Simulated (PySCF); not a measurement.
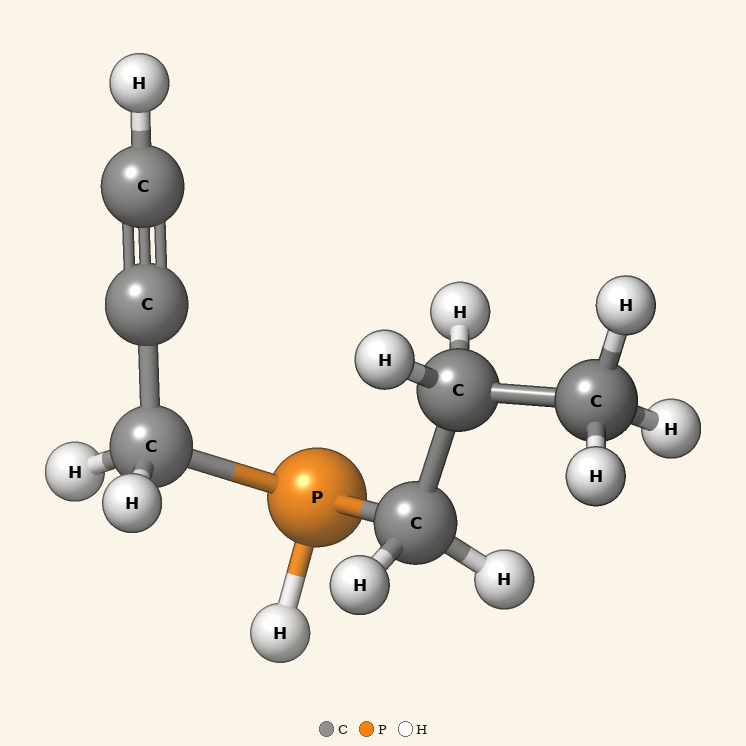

Geometry: an image of a reaction path computed with GFN2-xTB, not a minimum. Method: PBE0/pcSseg-1, gas phase (PySCF 2.14.0).

Predict the main results.

The species is C₆H₁₁P (`C#CCPCCC`).
- dipole moment: 1.41 D
- HOMO energy (Kohn–Sham orbital): −7.04 eV
- LUMO energy (Kohn–Sham orbital): 0.59 eV
- HOMO–LUMO gap: 7.64 eV

The PBE0/pcSseg-1 NMR shielding run behind this (18 atoms in its input) needed 21 s of wall time on one thread of Arm Neoverse V1, with a peak memory of 0.83 GiB. The host was shared with other jobs.
